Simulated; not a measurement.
# The 2H-WS2 bilayer (2H stacking) between two gates

How does the 2H-WS2 bilayer (2H stacking) take up charge from its gate?

Calculated with an electronic-structure code; plane-wave DFT, PBE-D3(BJ), built-in PAW.

### Step 1. Starting point

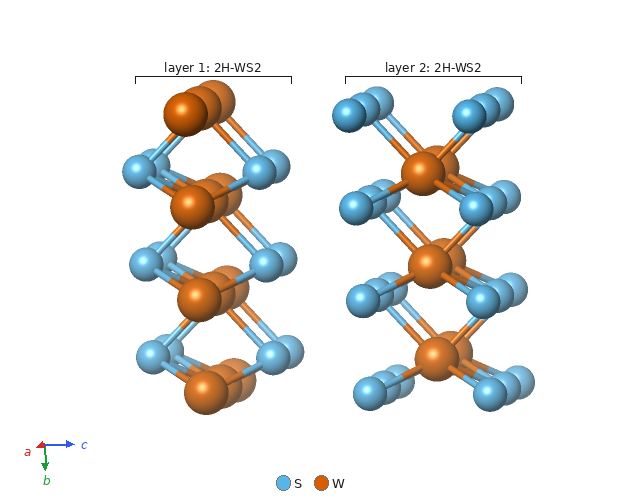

The cell as given, from the side, with the c axis across the page (sulfur blue, tungsten orange). 2×3×1 cells are drawn. Bonds to atoms that aren't drawn are left out. Some periodic images of atoms are drawn too.

The cell holds 6 atoms: 4 S and 2 W. Cell: a = 3.180 Å, b = 3.180 Å, c = 50.951 Å, α = 90.0°, β = 90.0°, γ = 120.0°. Regions: layer 1: 2H-WS2, 3 atoms (2 S and 1 W); layer 2: 2H-WS2, 3 atoms (2 S and 1 W). Vacuum lies along c.

### Step 2. Relaxing the slab

The starting cell is a guess, so the in-plane lattice and the atoms are relaxed first, with the slab cut off from its images along the normal.

Contents of input.yaml:

```yaml
crystal:
  lattice:
    - [3.18, 0.0, 0.0]
    - [-1.59, 2.753960784, 0.0]
    - [0.0, 0.0, 50.9512404664]
  atoms:
    - { symbol: S, position: [0.3333333333, 0.6666666667, 0.4023454544] }
    - { symbol: W, position: [0.0, 0.0, 0.4364527716] }
    - { symbol: S, position: [0.3333333333, 0.6666666667, 0.4705600887] }
    - { symbol: S, position: [0.0, 0.0, 0.5294399113] }
    - { symbol: W, position: [0.3333333333, 0.6666666667, 0.5635472284] }
    - { symbol: S, position: [0.0, 0.0, 0.5976545456] }
  periodic: [true, true, false]
kpoints:
  mp_grid: { grid: [12, 12, 1] }
hamiltonian:
  xc: pbe
  dispersion: d3bj
scf:
  occupations: { method: fermi_dirac, width: 0.05 }
  convergence: { dr2_threshold: 1.0e-09 }
relax:
  f_tol: 0.004
  max_steps: 90
  cell: {}
output:
  write_potential: true
  write_density: true
  volumetric_format: npy
```

Run with:

```
$ dft run input.yaml --threads 4 --pin off --max-ram 16384MiB --backend cpu --events-out ev --progress --plain --runs-dir out
```

Numbers of over 12 decimals in the logs are rounded to 6 here.

The program printed:

```text
Warning: relax.cell: scf.convergence.dr2_threshold = 1e-9 eV is looser than the 1.50734076334e-10 eV advised for a relaxation that steers and ends on the stress (1e-10 eV for each atom of the cell: 6, times the square of relax.cell.stress_2d_tol = 0.05 N/m over 20.0 Å (the atoms' height at the walk's start and 5 Å past either face), 2.506e-2 GPa, over a crystal's default 0.05). What an SCF threshold leaves in a stress goes as its square root, and in the free energy as the threshold itself, and one threshold admits the most on a small cell: [figures from the program's tests cut] Set scf.convergence.dr2_threshold to 1.50734076334e-10 eV or tighter. [rest of the remark cut]
Engine: dft, aarch64-unknown-linux-gnu
Pseudopotentials: kind: paw
Pseudopotential: S, paw, valence charge 6, recommended cutoff 420 eV (normal), S.paw
Pseudopotential: W, paw, valence charge 14, recommended cutoff 420 eV (normal), W.paw
Functional definition: PBE
  parameter kappa = 0.804
  parameter beta = 0.066725
  exchange = pbe_x(kappa = kappa, mu = beta*pi^2/3)
  correlation = pbe_c(beta = beta)
Crystal: 6 atoms, lattice volume = 446.210 Å³
Basis set: ecut = 420 eV, 8763 PW (Γ), exchange–correlation on 48×48×720 points (8 copies of the dense FFT grid, shifted against one another)
Bands: 32, of which v1, the nominal top of the filled ones, is band 26 counted from 1 (25 counted from 0)
Symmetry: 12 space group operations
Space group: P-3m1 (ITA 164), of the structure as read, at distance tolerance 7.6e-5 Å
k-points: 19 of 144
Non-local potential: S, projectors of the file, l = 0: 2, l = 1: 2, l = 2: 2
Non-local potential: W, projectors of the file, l = 0: 3, l = 1: 2, l = 2: 2, l = 3: 1
PAW form: soft (Blöchl's): semilocal exchange-correlation on the pseudo side does not see the compensation charge
PAW one-centre angular grid: S, 110 points (default); XC on 64 Gauss nodes
PAW one-centre angular grid: W, 590 points (default); XC on 64 Gauss nodes
Initial density: superposition of atomic densities (neutral atoms: chi_scale 0, normalization atom), corrected by the library's trained network
Initial wavefunctions: pseudopotential atomic-orbital guess
Functional: x = pbe(κ = 0.804, μ = 0.219515), c = pbe(β = 0.066725)
SCF iter   1: F=—  HF=-24383.987681 eV  |F-HF|=—  |Δ(HF+E_count)|=         —  Δρ=2.69e-3  dr2=7.74e-2  ethr=1.77e-3  ⟨swp⟩=12.7  Hψ=4375  notcnv=0
preconditioner: auto → Resta (q_TF=auto, 1.907 Å⁻¹)  ε∞=2.9  [insulator: Δε(μ)=1.178 eV  Ē_g=7.694 eV  σ=0.050 eV  W_gap=1.00  n_scr=30 (ndim 8)  ℏωp=10.5 eV  f_vac=0.730  D(μ)=0.00/eV (n_scr^D=0)  ε∞_Penn≈2.9  vacuum switching on, ρ_ref=4.3e-3 e/Å³]
SCF iter   2: F=—  HF=-24384.006767 eV  |F-HF|=—  |Δ(HF+E_count)|=   1.91e-2  Δρ=2.27e-3  dr2=1.68e-1  ethr=1.49e-4  ⟨swp⟩=4.4  Hψ=1566  notcnv=0  defer=17
SCF iter   3: F=—  HF=-24383.995871 eV  |F-HF|=—  |Δ(HF+E_count)|=   1.09e-2  Δρ=1.11e-3  dr2=4.33e-3  ethr=1.49e-4  ⟨swp⟩=3.2  Hψ=1042  notcnv=0  defer=15
SCF iter   4: F=—  HF=-24383.999141 eV  |F-HF|=—  |Δ(HF+E_count)|=   3.27e-3  Δρ=2.90e-4  dr2=1.04e-3  ethr=8.33e-6  ⟨swp⟩=3.4  Hψ=1346  notcnv=0  defer=15
SCF iter   5: F=—  HF=-24383.999051 eV  |F-HF|=—  |Δ(HF+E_count)|=   9.06e-5  Δρ=8.22e-5  dr2=8.26e-5  ethr=2.01e-6  ⟨swp⟩=2.8  Hψ=1009  notcnv=0  defer=15
SCF iter   6: F=—  HF=-24383.999014 eV  |F-HF|=—  |Δ(HF+E_count)|=   3.69e-5  Δρ=3.21e-5  dr2=4.69e-6  ethr=1.59e-7  ⟨swp⟩=3.3  Hψ=1299  notcnv=0  defer=15
SCF iter   7: F=—  HF=-24383.998888 eV  |F-HF|=—  |Δ(HF+E_count)|=   1.26e-4  Δρ=7.87e-6  dr2=5.31e-7  ethr=9.03e-9  ⟨swp⟩=3.3  Hψ=1389  notcnv=0  defer=15
SCF iter   8: F=—  HF=-24383.998888 eV  |F-HF|=—  |Δ(HF+E_count)|=   2.60e-7  Δρ=2.66e-6  dr2=5.85e-8  ethr=1.02e-9  ⟨swp⟩=2.9  Hψ=1157  notcnv=0  defer=15
SCF iter   9: F=—  HF=-24383.998888 eV  |F-HF|=—  |Δ(HF+E_count)|=   2.25e-9  Δρ=4.80e-7  dr2=1.12e-9  ethr=1.13e-10  ⟨swp⟩=3.5  Hψ=1359  notcnv=0  defer=15
SCF iter  10: F=-24383.998888 eV  HF=-24383.998888 eV  |F-HF|=8.19e-10  |Δ(HF+E_count)|=   4.24e-9  Δρ=1.09e-7  dr2=7.25e-11  ethr=1.92e-12  ⟨swp⟩=12.9  Hψ=5362  notcnv=0
SCF 1 converged in 10 iterations: F = -24383.998888 eV  dr2 = 7.25e-11
  greatest PAW one-centre occupation: 1.000 electrons in one spin orbital (limit 2), on the W atom at site 4 (counted from 0), in its partial waves of l = 0
relax step   1: F+E_penalty+E_count = -24383.99888805 eV  Δ(F+E_penalty+E_count) = +0.000e0 eV  max|allowed force component| = 2.684e0 eV/Å  Δτ_max = 0.0000 Å  P = -12.920 N/m  Ω = 446.210 Å³  fix = [c, alpha, beta]  reactions: c -0.000 N/m  (10 SCF iters, accepted)
Crystal: 6 atoms, lattice volume = 441.907 Å³
Basis set: ecut = 420 eV, 8535 PW (Γ), exchange–correlation on 48×48×720 points (8 copies of the dense FFT grid, shifted against one another)
Initial density: handed on by an earlier stage of this run
Initial wavefunctions: those handed on with the density
iter 1 solved again at ethr=9.41e-4 eV; its pass at ethr=3.10e-3 eV (dr2=4.90e-1 eV) is discarded
SCF iter   1: F=—  HF=-24385.044050 eV  |F-HF|=—  |Δ(HF+E_count)|=         —  Δρ=8.30e-3  dr2=5.20e-1  ethr=9.41e-4  ⟨swp⟩=2.0  Hψ=5347  notcnv=0
eigensolver tolerance schedule calibrated: the retry pair's looser diagonalisation under-reported the residual by θ = 0.06 (0.11/decade); ethr = c·dr2/N_el runs at the constant in force after the calibration composes with the one it found (an armed cap, an earlier calibration), c = 7.8e-2
preconditioner: auto → Resta (q_TF=auto, 1.910 Å⁻¹)  ε∞=2.6  [insulator: Δε(μ)=1.365 eV  Ē_g=8.405 eV  σ=0.050 eV  W_gap=1.00  n_scr=30 (ndim 8)  ℏωp=10.6 eV  f_vac=0.740  D(μ)=0.00/eV (n_scr^D=0)  ε∞_Penn≈2.6  vacuum switching on, ρ_ref=5.1e-3 e/Å³]
SCF iter   2: F=—  HF=-24384.975454 eV  |F-HF|=—  |Δ(HF+E_count)|=   6.86e-2  Δρ=4.49e-3  dr2=1.90e-1  ethr=7.83e-4  ⟨swp⟩=4.7  Hψ=1323  notcnv=0  defer=1
SCF iter   3: F=—  HF=-24384.943350 eV  |F-HF|=—  |Δ(HF+E_count)|=   3.21e-2  Δρ=2.35e-3  dr2=2.10e-2  ethr=2.86e-4  ⟨swp⟩=3.8  Hψ=1336  notcnv=0  defer=13
SCF iter   4: F=—  HF=-24384.940036 eV  |F-HF|=—  |Δ(HF+E_count)|=   3.31e-3  Δρ=5.21e-4  dr2=1.68e-3  ethr=3.16e-5  ⟨swp⟩=3.3  Hψ=1259  notcnv=0  defer=13
SCF iter   5: F=—  HF=-24384.940162 eV  |F-HF|=—  |Δ(HF+E_count)|=   1.26e-4  Δρ=2.48e-4  dr2=2.10e-3  ethr=2.53e-6  ⟨swp⟩=3.4  Hψ=1300  notcnv=0  defer=13
SCF iter   6: F=—  HF=-24384.939977 eV  |F-HF|=—  |Δ(HF+E_count)|=   1.86e-4  Δρ=8.57e-5  dr2=4.28e-5  ethr=2.53e-6  ⟨swp⟩=2.6  Hψ=864  notcnv=0  defer=13
SCF iter   7: F=—  HF=-24384.940082 eV  |F-HF|=—  |Δ(HF+E_count)|=   1.06e-4  Δρ=2.49e-5  dr2=4.72e-6  ethr=6.44e-8  ⟨swp⟩=3.4  Hψ=1420  notcnv=0  defer=13
[...]
SCF iter   4: F=—  HF=-24385.001845 eV  |F-HF|=—  |Δ(HF+E_count)|=   4.76e-3  Δρ=1.33e-3  dr2=1.49e-2  ethr=1.68e-4  ⟨swp⟩=2.9  Hψ=995  notcnv=0  defer=9
SCF iter   5: F=—  HF=-24385.001019 eV  |F-HF|=—  |Δ(HF+E_count)|=   8.26e-4  Δρ=4.85e-4  dr2=1.26e-3  ethr=2.87e-5  ⟨swp⟩=3.2  Hψ=1162  notcnv=0  defer=9
SCF iter   6: F=—  HF=-24385.002515 eV  |F-HF|=—  |Δ(HF+E_count)|=   1.50e-3  Δρ=8.46e-4  dr2=5.15e-3  ethr=2.41e-6  ⟨swp⟩=3.7  Hψ=1547  notcnv=0  defer=5
SCF iter   7: F=—  HF=-24385.000951 eV  |F-HF|=—  |Δ(HF+E_count)|=   1.56e-3  Δρ=8.10e-5  dr2=5.70e-5  ethr=2.41e-6  ⟨swp⟩=2.9  Hψ=1275  notcnv=0  defer=5
SCF iter   8: F=—  HF=-24385.000949 eV  |F-HF|=—  |Δ(HF+E_count)|=   1.73e-6  Δρ=8.50e-6  dr2=6.78e-7  ethr=1.10e-7  ⟨swp⟩=3.4  Hψ=1367  notcnv=0  defer=5
SCF iter   9: F=—  HF=-24385.000818 eV  |F-HF|=—  |Δ(HF+E_count)|=   1.31e-4  Δρ=2.05e-6  dr2=2.81e-8  ethr=1.30e-9  ⟨swp⟩=4.1  Hψ=1570  notcnv=0  defer=6
SCF iter  10: F=-24385.000818 eV  HF=-24385.000818 eV  |F-HF|=7.75e-10  |Δ(HF+E_count)|=   1.80e-8  Δρ=3.83e-7  dr2=5.76e-10  ethr=1.92e-12  ⟨swp⟩=12.9  Hψ=6622  notcnv=0
SCF 3 converged in 10 iterations: F = -24385.000818 eV  dr2 = 5.76e-10
relax step   3: F+E_penalty+E_count = -24385.00081797 eV  Δ(F+E_penalty+E_count) = -6.086e-2 eV  max|allowed force component| = 1.393e-1 eV/Å  Δτ_max = 0.1924 Å  P = -0.247 N/m  Ω = 438.797 Å³  energy of the carried Pulay correction = +2.705e-4 eV  fix = [c, alpha, beta]  reactions: c -0.000 N/m  (10 SCF iters, accepted)
[...]
relax step   4: F+E_penalty+E_count = -24384.99888484 eV  Δ(F+E_penalty+E_count) = +1.933e-3 eV  max|allowed force component| = 4.306e-2 eV/Å  Δτ_max = 0.1127 Å  P = +0.198 N/m  Ω = 439.620 Å³  energy of the carried Pulay correction = +2.403e-4 eV  fix = [c, alpha, beta]  (11 SCF iters, rejected (line search))
[...]
relax step   5: F+E_penalty+E_count = -24385.00423413 eV  Δ(F+E_penalty+E_count) = -3.416e-3 eV  max|allowed force component| = 6.984e-3 eV/Å  Δτ_max = 0.0371 Å  P = +0.042 N/m  Ω = 439.549 Å³  energy of the carried Pulay correction = +2.429e-4 eV  fix = [c, alpha, beta]  reactions: c +0.000 N/m  (11 SCF iters, accepted)
[...]
relax step   6: F+E_penalty+E_count = -24385.00431506 eV  Δ(F+E_penalty+E_count) = -8.093e-5 eV  max|allowed force component| = 1.233e-3 eV/Å  Δτ_max = 0.0104 Å  P = -0.000 N/m  Ω = 439.722 Å³  energy of the carried Pulay correction = +2.365e-4 eV  fix = [c, alpha, beta]  reactions: c -0.000 N/m  (9 SCF iters, accepted)
Initial wavefunctions: pseudopotential atomic-orbital guess (no wavefunctions were taken with the density)
iter 1 solved again at ethr=1.22e-7 eV; its pass at ethr=3.10e-3 eV (dr2=6.36e-5 eV) is discarded
SCF iter   1: F=—  HF=-24385.004258 eV  |F-HF|=—  |Δ(HF+E_count)|=         —  Δρ=1.20e-5  dr2=9.21e-8  ethr=1.22e-7  ⟨swp⟩=7.3  Hψ=8108  notcnv=0
preconditioner: auto → Resta (q_TF=auto, 1.911 Å⁻¹)  ε∞=2.6  [insulator: Δε(μ)=1.352 eV  Ē_g=8.428 eV  σ=0.050 eV  W_gap=1.00  n_scr=30 (ndim 8)  ℏωp=10.6 eV  f_vac=0.745  D(μ)=0.00/eV (n_scr^D=0)  ε∞_Penn≈2.6  vacuum switching on, ρ_ref=5.2e-3 e/Å³]
SCF iter   2: F=—  HF=-24385.004048 eV  |F-HF|=—  |Δ(HF+E_count)|=   2.10e-4  Δρ=6.09e-6  dr2=2.57e-8  ethr=1.77e-10  ⟨swp⟩=5.3  Hψ=2127  notcnv=0
SCF iter   3: F=—  HF=-24385.004048 eV  |F-HF|=—  |Δ(HF+E_count)|=   1.76e-8  Δρ=1.66e-6  dr2=3.59e-8  ethr=4.94e-11  ⟨swp⟩=2.9  Hψ=1272  notcnv=0
SCF iter   4: F=-24385.004048 eV  HF=-24385.004048 eV  |F-HF|=6.55e-11  |Δ(HF+E_count)|=   5.13e-9  Δρ=3.61e-7  dr2=3.08e-10  ethr=1.92e-12  ⟨swp⟩=16.5  Hψ=6835  notcnv=0
SCF 7 converged in 4 iterations: F = -24385.004048 eV  dr2 = 3.08e-10
relax step   7: F+E_penalty+E_count = -24385.00404823 eV  Δ(F+E_penalty+E_count) = +2.668e-4 eV  max|allowed force component| = 1.236e-3 eV/Å  Δτ_max = 0.0000 Å  P = +0.004 N/m  Ω = 439.722 Å³  fix = [c, alpha, beta]  reactions: c +0.000 N/m  stress off target by 4.09e-3 N/m on what of the cell is left free  SCF on the basis re-selected at this cell (its energy is not comparable with the rows above)  (4 SCF iters)
basis re-selected at this cell: Δ(F+E_penalty+E_count) = +2.668e-4 eV, ΔP = +0.004 N/m vs the last step (what re-selecting the basis moved, of the pressure what is left beyond the Pulay correction that the steps carried, after the strain that the cell walked since its last selection, with what the two solves' SCF thresholds leave and, on support functions, any second-order correction that the steps lacked; it is no m [...]
WARN: The output density's exchange-correlation potential varies sharply where the density is thin. Do not read a vacuum level from v_tot or v_xc, or from such a field of the output density. On a cell that repeats whose density bears no net charge and no dipole along the vacuum's axis use v_es (v_loc + v_h of the components); under efield.dipole_correction with no amplitude use v_es + v_field, which holds any externa [...]
SCF converged after 4 iterations
Free energy (F): -24385.004048 eV
Harris-Foulkes:  -24385.004048 eV  (|F-HF|=6.55e-11)
Internal energy: -24385.004048 eV  (E = F + TS)
E sigma→0 (E₀):  -24385.004048 eV
Entropy (-TS):   -0.000000 eV (-0.000 meV/atom)
Fermi energy:    -4.633431 eV
--- Per-component energies (eV) ---
  E_band       = -1244.906790
  E_kinetic    = 1333.567864
  E_local      = -257659.496126  (includes V_loc(G=0)·N_el)
  E_nonlocal   = 114.698927
  E_hartree    = 128033.576658
  E_xc         = -924.722791
  E_vxc        = -830.610976  (∫ρ·V_xc dr)
  E_paw        = -19526.293191  (= ΣΔE_a)
  E_vpaw       = -270.222174  (= ΣTr[D̂ρ^β])
  E_aug_tail   = -0.000124  (compensation charges beyond the density's cutoff)
  E_ewald      = 124245.881680
  E_disp       = -2.216944  (pairwise vdW)
  E_smearing   = -0.000000  (= −TS)
  E_closure    = 0.000000  (closes the sum)
  Σ components = -24385.004048   (vs F -24385.004048, Δ=0.00e0)
--- Forces (eV/Å), atoms counted from 1 ---
  atom   1  S      0.00000000     0.00000000     0.00076199
  atom   2  W     -0.00000000    -0.00000000    -0.00123638
  atom   3  S      0.00000000     0.00000000    -0.00086209
  atom   4  S      0.00000000    -0.00000000     0.00086209
  atom   5  W      0.00000000     0.00000000     0.00123638
  atom   6  S      0.00000000    -0.00000000    -0.00076199
  max |Σ_I F_I| component: 3.47e-18 eV/Å
--- 2D stress c σ (N/m, compression-positive) ---
        0.004087       0.000000       0.000000
        0.000000       0.004087       0.000000
        0.000000       0.000000       0.000000
  P = ½ c Tr σ = 0.0041 N/m
--- Band table (eV; the first three rows and the last of 19) ---
  k-point 0: bands = [... 22 lower, -7.2438, -7.2438, -6.0169, -5.2665, -2.7690, -2.7690, -2.7510, -2.7510, ... 2 higher]
  k-point 1: bands = [... 22 lower, -7.2023, -6.8949, -6.0353, -5.4341, -2.8997, -2.8674, -2.8543, -2.7982, ... 2 higher]
  k-point 2: bands = [... 22 lower, -7.2872, -6.8877, -6.1928, -5.9503, -3.4203, -3.1255, -3.0249, -2.8826, ... 2 higher]
  k-point 18: bands = [... 22 lower, -8.0861, -8.0861, -5.7604, -5.6400, -3.7605, -3.7605, -2.7685, -2.0923, ... 2 higher]
  the weakly bound empty levels are not read free of the cell's end (no_gap_told)
--- Relaxed structure (6 steps of the walk, 5 accepted, 1 SCFs on fresh bases) ---
  F+E_penalty+E_count = -24385.00404823 eV   max|allowed force component| = 1.236e-3 eV/Å   (the final SCF, on the basis selected at the relaxed cell)
  cell:  # Å, volume = 439.7218 Å³
    - [3.156794, 0, 0]
    - [-1.578397, 2.733864, 0]
    - [0, 0, 50.9512404664]
  atoms:
    - { symbol: S, position: [0.333333, 0.666667, 0.409380] }
    - { symbol: W, position: [1.1546296804492776e-17, -5.08852219630634e-17, 0.440322] }
    - { symbol: S, position: [0.333333, 0.666667, 0.471227] }
    - { symbol: S, position: [8.85670607064557e-18, -5.08852219630634e-17, 0.528773] }
    - { symbol: W, position: [0.333333, 0.666667, 0.559678] }
    - { symbol: S, position: [5.080487898714885e-18, -5.08852219630634e-17, 0.590620] }
```

The job ended after 45 s (4 threads of Arm Neoverse V1, shared host; peak memory 0.94 GiB; 2.9 min of CPU time).

The steps of the relaxation:

```
step  energy less that of the first step (eV)  largest force component (eV/Å)  volume (Å³)
   1                                   0.0000                          2.6840       446.21
   2                                  -0.9411                          0.6414       441.91
   3                                  -1.0019                          0.1393       438.80
   4                                  -1.0000                          0.0431       439.62
   5                                  -1.0053                          0.0070       439.55
   6                                  -1.0054                          0.0012       439.72
  7*                                  -1.0052                          0.0012       439.72
```

Relaxation steps marked * repeat the geometry before them on a plane-wave basis chosen anew for their cell, so energy and pressure can jump there. Relaxation step 4 was tried and not accepted.

The run keeps the 12 symmetry operations that it works with, so distortions that break them were not tested.

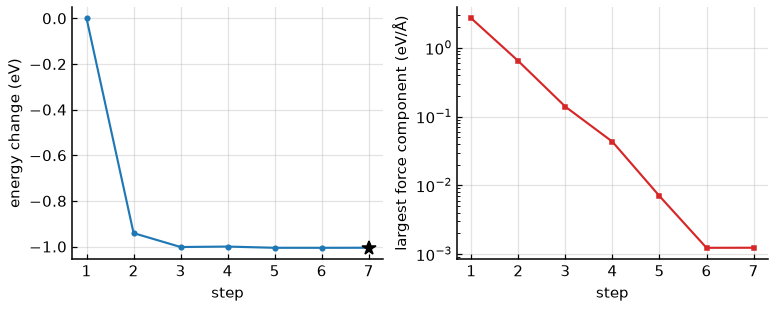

Energy and largest force along the relaxation. Stars mark steps on a basis chosen anew.

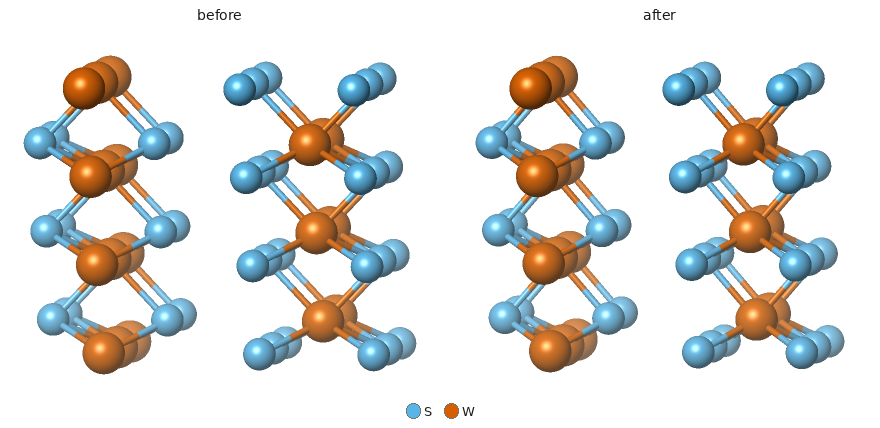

Before and after, at one scale. Bonds to atoms that aren't drawn are left out.

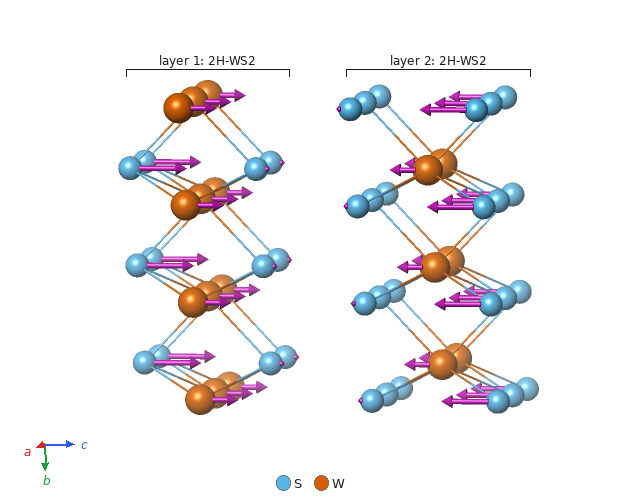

Displacements in the relaxation, exaggerated, measured against the changing cell; the longest in the cell stands for 0.36 Å. Bonds to atoms that aren't drawn are left out. 2×3×1 cells are drawn. Some periodic images of atoms are drawn too.

```
cell as run  before  after  change
      a (Å)   3.180  3.157  -0.7 %
      b (Å)   3.180  3.157  -0.7 %
```

The atoms that moved most (Å, along periodic axes as changes of fractional coordinates times the final cell, across vacuum about the mean position):

```
atom     dx     dy      dz  length
  S6  0.000  0.000  -0.358   0.358
  S1  0.000  0.000   0.358   0.358
  W2  0.000  0.000   0.197   0.197
  W5  0.000  0.000  -0.197   0.197
  S4  0.000  0.000  -0.034   0.034
  S3  0.000  0.000   0.034   0.034
```

Final coordinates:

```xyz
6
Lattice="3.1568 0.0000 0.0000 -1.5784 2.7339 0.0000 0.0000 0.0000 50.9512" Properties=species:S:1:pos:R:3
S     0.0000    1.8226   20.8584
W     0.0000    0.0000   22.4350
S     0.0000    1.8226   24.0096
S     0.0000    0.0000   26.9417
W     0.0000    1.8226   28.5163
S     0.0000    0.0000   30.0928
```

The lattice constant a goes from 3.180 to 3.157 Å.

[end of part 1 of 4]

[Logs are printed without paths, hosts, clocks, repeated set-up lines and the standing remarks that a program may print on its own settings, such as how far it seeks lower states.]

[Hosts, paths, dates, database ids (printed as entryN), source tags and the programs' standing remarks are cut or masked in the printed files.]

[Maps of the electrostatic potential energy from the program leave out the sawtooth potential of an applied field or a dipole correction, so their vacuum need not be flat; planar profiles and work functions include it.]
